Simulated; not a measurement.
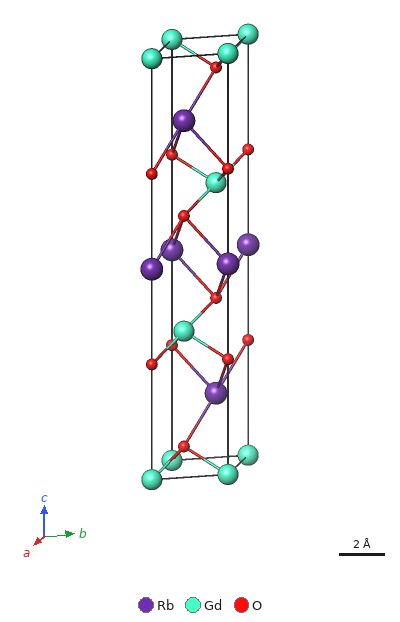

Figure 1. The structure (ball-and-stick view of the cell 3 times as large as that of the calculation, set on its symmetry axes, seen slightly off an axis).

Run report: RbGdO$_{2}$, density-of-states calculation (part 1 of 2)

System: RbGdO$_{2}$ (R-3m, 4 atoms in the cell).
Method: DFT r2SCAN, scalar-relativistic, plane waves, PAW, no spin polarisation.

It belongs to a series of runs on one base structure; here: no spin, no U: the state that is screened.

**Log**
```
basis.fft_grid_basis auto: the FFT boxes are laid along the combinations [[1, -1, 0], [0, 1, 0], [0, -1, 1]] of the cell's own vectors, 3.550, 6.835 and 3.550 Å long. The dense box has 27×50×27 points. Along the cell's own vectors, as sized, it would have 50×50×50, 3.43 times as many. Of the 12 symmetry operations that the crystal satisfies within crystal.symmetry.tolerance (time reversal apart; of a slab, those that keep its plane) the dense box along the cell's own vectors carries 12, and the one as laid loses 8 of those. basis.fft_grid_basis: typed keeps the cell's own vectors: state it where this run's energies or levels are differenced outside the engine with another run's, or held beside a run that keeps those vectors. Those combinations have planes normal to reciprocal vector 3, as the cell's own vectors have. Each planar average written beside output.write_density, output.write_potential has a row for each plane of the box: 27. The volumetric files lie along those combinations, not along the cell's own vectors: a cube or XSF file states them, and fields.json those of NumPy files.
Gd: projections on atomic orbitals take those of the free atom [Kr 4d10] 4f7 5s2 5p6 5d1 6s2, of charge +0.00 (hamiltonian.pseudopotentials.projection_atoms); the dataset's partial waves leave at most 2.5e-4 of an orbital's norm unspanned inside its sphere
scf.n_extra_bands = 21 over 20 filled bands (N_el = 39.0): the run solves 41 bands
Engine: dft, aarch64-unknown-linux-gnu
Pseudopotentials: kind: paw
Pseudopotential: Rb, paw, valence charge 9, recommended cutoff 500 eV (meta_gga), Rb.paw
Pseudopotential: Gd, paw, valence charge 18, recommended cutoff 500 eV (meta_gga), Gd.paw
Pseudopotential: O, paw, valence charge 6, recommended cutoff 500 eV (meta_gga), O.paw
Functional definition: r2SCAN
  parameter k0 = 0.174
  parameter k1 = 0.065
  parameter a1 = 4.9479
  exchange = r2scan_x(k0 = k0, k1 = k1, a1 = a1)
  correlation = r2scan_c
Crystal: 4 atoms, lattice volume = 71.152 Å³
Basis set: ecut = 500 eV, 1829 PW (Γ), FFT grids on a1−a2, a2, −a2+a3, exchange–correlation on 108×200×108 points (64 copies of the dense FFT grid, shifted against one another)
Bands: 41, of which v1, the nominal top of the filled ones, is band 20 counted from 1 (19 counted from 0)
Symmetry: 12 space group operations
Space group: R-3m (ITA 166), of the structure as read, at distance tolerance 4.1e-5 Å
k-points: 13 of 64
Non-local potential: Rb, projectors of the file, l = 0: 3, l = 1: 2, l = 2: 2
Non-local potential: Gd, projectors of the file, l = 0: 3, l = 1: 2, l = 2: 2, l = 3: 3
Non-local potential: O, projectors of the file, l = 0: 2, l = 1: 2, l = 2: 1
PAW form: soft (Blöchl's): semilocal exchange-correlation on the pseudo side does not see the compensation charge
PAW frozen core: Rb, regenerated for the run's functional (the file was generated under x = pbe(κ = 0.804, μ = 0.2195149727645171), c = pbe(β = 0.06672455060314922))
PAW frozen core: Gd, regenerated for the run's functional (the file was generated under x = pbe(κ = 0.804, μ = 0.2195149727645171), c = pbe(β = 0.06672455060314922))
PAW frozen core: O, regenerated for the run's functional (the file was generated under x = pbe(κ = 0.804, μ = 0.2195149727645171), c = pbe(β = 0.06672455060314922))
PAW one-centre angular grid: Rb, 302 points (default); XC on 160 Gauss nodes
PAW one-centre angular grid: Gd, 2702 points (default); XC on 224 Gauss nodes
PAW one-centre angular grid: O, 302 points (default); XC on 160 Gauss nodes
Initial density: superposition of atomic densities (chi_scale 0.1, normalization cell, long waves kept (reshape's long-wave potential 0.14 eV rms))
Initial wavefunctions: pseudopotential atomic-orbital guess
Functional: x = r2scan, c = r2scan; τ floored in thin density (d = 2e-4 eV/Å³)
SCF iter   1: F=—  HF=-13759.014020 eV  |F-HF|=—  |Δ(HF+E_count)|=         —  Δρ=8.18e-2  dr2=4.24e0  dr2_τ=1.59e-1  ethr=3.10e-3  ⟨swp⟩=6.1  Hψ=2535  notcnv=0  defer=78
preconditioner: auto → Kerker (q_TF=auto, 2.468 Å⁻¹)  [metal: Δε(μ)=0.018 eV  Ē_g=17.474 eV  σ=0.050 eV  W_gap=0.20  n_scr=22 (ndim 8)  ℏωp=26.0 eV  f_vac=0.000  D(μ)=13.48/eV (n_scr^D=240)]
SCF iter   2: F=—  HF=-13756.391184 eV  |F-HF|=—  |Δ(HF+E_count)|=    2.62e0  Δρ=2.42e-2  dr2=4.97e-1  dr2_τ=1.07e-1  ethr=3.10e-3  ⟨swp⟩=2.2  Hψ=876  notcnv=0  defer=191
SCF iter   3: F=—  HF=-13756.383752 eV  |F-HF|=—  |Δ(HF+E_count)|=   7.43e-3  Δρ=1.59e-2  dr2=2.53e-1  dr2_τ=6.01e-3  ethr=1.27e-3  ⟨swp⟩=2.3  Hψ=802  notcnv=0  defer=174
SCF iter   4: F=—  HF=-13756.492022 eV  |F-HF|=—  |Δ(HF+E_count)|=   1.08e-1  Δρ=1.06e-2  dr2=5.40e-2  dr2_τ=3.32e-3  ethr=6.48e-4  ⟨swp⟩=2.2  Hψ=894  notcnv=0  defer=174
SCF iter   5: F=—  HF=-13756.432768 eV  |F-HF|=—  |Δ(HF+E_count)|=   5.93e-2  Δρ=3.94e-3  dr2=1.12e-2  dr2_τ=4.87e-4  ethr=1.38e-4  ⟨swp⟩=2.8  Hψ=977  notcnv=0  defer=174
SCF iter   6: F=—  HF=-13756.426243 eV  |F-HF|=—  |Δ(HF+E_count)|=   6.52e-3  Δρ=1.70e-3  dr2=2.72e-3  dr2_τ=4.53e-5  ethr=2.87e-5  ⟨swp⟩=2.0  Hψ=892  notcnv=0  defer=174
SCF iter   7: F=—  HF=-13756.428280 eV  |F-HF|=—  |Δ(HF+E_count)|=         —  Δρ=3.56e-2  dr2=9.89e-2  dr2_τ=2.01e-2  ethr=6.98e-6  ⟨swp⟩=2.0  Hψ=832  notcnv=0  defer=174
Mixer restart at iter 7: flushing history
SCF iter   8: F=—  HF=-13758.869631 eV  |F-HF|=—  |Δ(HF+E_count)|=    2.44e0  Δρ=5.67e-3  dr2=5.16e-3  dr2_τ=7.91e-4  ethr=6.98e-6  ⟨swp⟩=2.2  Hψ=999  notcnv=0  defer=176
SCF iter   9: F=—  HF=-13758.902046 eV  |F-HF|=—  |Δ(HF+E_count)|=   3.24e-2  Δρ=3.04e-3  dr2=7.89e-3  dr2_τ=4.58e-4  ethr=6.98e-6  ⟨swp⟩=2.0  Hψ=955  notcnv=0  defer=205
SCF iter  10: F=—  HF=-13758.897582 eV  |F-HF|=—  |Δ(HF+E_count)|=   4.46e-3  Δρ=8.71e-4  dr2=1.34e-3  dr2_τ=2.04e-5  ethr=6.98e-6  ⟨swp⟩=2.0  Hψ=800  notcnv=0  defer=184
SCF iter  11: F=—  HF=-13758.896782 eV  |F-HF|=—  |Δ(HF+E_count)|=   8.00e-4  Δρ=4.77e-4  dr2=4.88e-4  dr2_τ=7.31e-6  ethr=3.44e-6  ⟨swp⟩=2.0  Hψ=832  notcnv=0  defer=199
SCF iter  12: F=—  HF=-13758.896754 eV  |F-HF|=—  |Δ(HF+E_count)|=         —  Δρ=4.07e-4  dr2=1.93e-4  dr2_τ=4.73e-6  ethr=1.25e-6  ⟨swp⟩=2.0  Hψ=832  notcnv=0  defer=202
Mixer restart at iter 12: flushing history
SCF iter  13: F=—  HF=-13758.896659 eV  |F-HF|=—  |Δ(HF+E_count)|=   9.42e-5  Δρ=1.36e-4  dr2=8.22e-5  dr2_τ=2.60e-6  ethr=4.96e-7  ⟨swp⟩=2.0  Hψ=831  notcnv=0  defer=200
SCF iter  14: F=—  HF=-13758.896691 eV  |F-HF|=—  |Δ(HF+E_count)|=   3.13e-5  Δρ=2.45e-4  dr2=6.86e-5  dr2_τ=7.68e-7  ethr=2.11e-7  ⟨swp⟩=2.0  Hψ=864  notcnv=0  defer=199
SCF iter  15: F=—  HF=-13758.896635 eV  |F-HF|=—  |Δ(HF+E_count)|=   5.55e-5  Δρ=8.73e-5  dr2=1.24e-5  dr2_τ=5.00e-7  ethr=1.76e-7  ⟨swp⟩=2.0  Hψ=777  notcnv=0  defer=199
SCF iter  16: F=—  HF=-13758.896632 eV  |F-HF|=—  |Δ(HF+E_count)|=   3.28e-6  Δρ=4.70e-5  dr2=2.43e-6  dr2_τ=1.04e-7  ethr=3.17e-8  ⟨swp⟩=2.3  Hψ=757  notcnv=0  defer=199
SCF iter  17: F=—  HF=-13758.896633 eV  |F-HF|=—  |Δ(HF+E_count)|=   9.48e-7  Δρ=3.34e-5  dr2=1.66e-6  dr2_τ=2.00e-8  ethr=6.23e-9  ⟨swp⟩=2.0  Hψ=785  notcnv=0  defer=199
SCF iter  18: F=—  HF=-13758.896632 eV  |F-HF|=—  |Δ(HF+E_count)|=   9.86e-7  Δρ=7.59e-6  dr2=7.14e-8  dr2_τ=4.54e-10  ethr=4.25e-9  ⟨swp⟩=1.9  Hψ=768  notcnv=0  defer=199
SCF iter  19: F=-13758.896632 eV  HF=-13758.896632 eV  |F-HF|=1.92e-9  |Δ(HF+E_count)|=   5.89e-8  Δρ=1.80e-6  dr2=3.01e-9  dr2_τ=5.12e-11  ethr=1.83e-10  ⟨swp⟩=14.5  Hψ=4580  notcnv=0
SCF 1 converged in 19 iterations: F = -13758.896632 eV  dr2 = 3.01e-9
  greatest PAW one-centre occupation: 0.984 electrons in one spin orbital (limit 2), on the Gd atom at site 1 (counted from 0), in its partial waves of l = 3
Symmetry: 2 space group operations
k-points: 36 of 64
```

Cost: the r2SCAN single point behind this (4 atoms in its input) took 20 s of wall time on 4 threads of Arm Neoverse V1, with a peak memory of 0.54 GiB. The command was `dft run input.yaml --threads 4 --pin off --max-ram 6144MiB --backend cpu --events-out ev --progress --plain --runs-dir out`. The host was shared, so the time is rough. The program was a development build.
